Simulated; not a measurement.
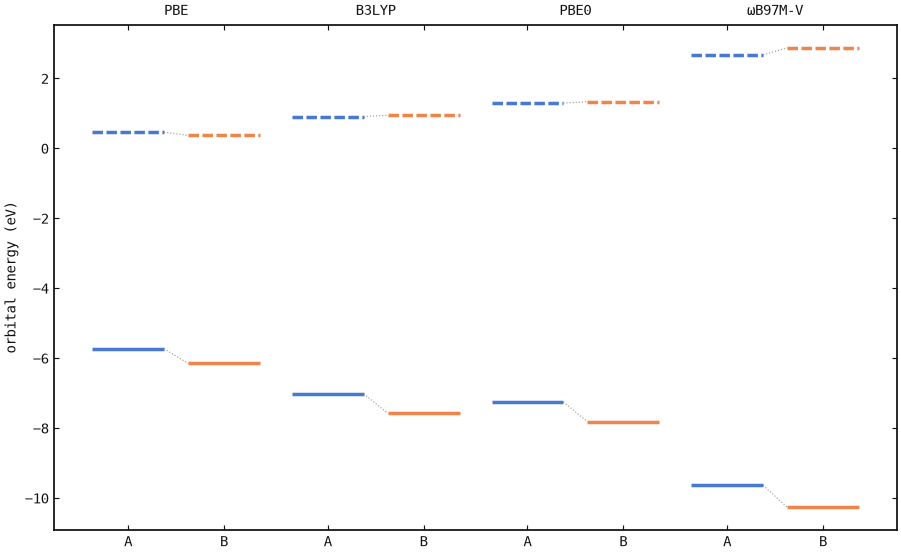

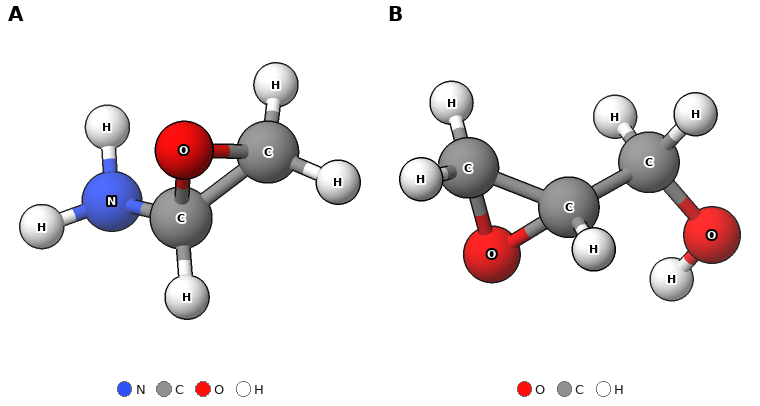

One change: A, C₂H₅NO (SMILES N[C@H]1CO1), becomes B, C₃H₆O₂ (SMILES OC[C@H]1CO1). NH₂ on C is replaced by CH₃O (bound through C). HOMO (solid) and LUMO (dashed) computed in def2-TZVPP at PBE0-D4/def2-TZVP geometries, both minima by their frequencies, gas phase. Empty levels above zero depend strongly on the basis.

Question: What does the change do to HOMO and LUMO?

Answer: PBE: the HOMO falls by 0.42 eV, the LUMO falls by 0.09 eV, and the separation goes from 6.19 to 6.52 eV. B3LYP: the HOMO falls by 0.56 eV, the LUMO rises by 0.04 eV, and the separation goes from 7.93 to 8.52 eV. PBE0: the HOMO falls by 0.56 eV, the LUMO rises by 0.04 eV, and the separation goes from 8.55 to 9.15 eV. ωB97M-V: the HOMO falls by 0.62 eV, the LUMO rises by 0.20 eV, and the separation goes from 12.31 to 13.13 eV.

Question: Do the functionals agree on the effect?

Answer: Not on every direction; the HOMO shift lies between −0.62 and −0.42 eV and the LUMO shift between −0.09 and 0.20 eV, while the separations themselves differ by up to 6.6 eV between functionals.

Known limits of this run: one conformer of each flexible molecule.
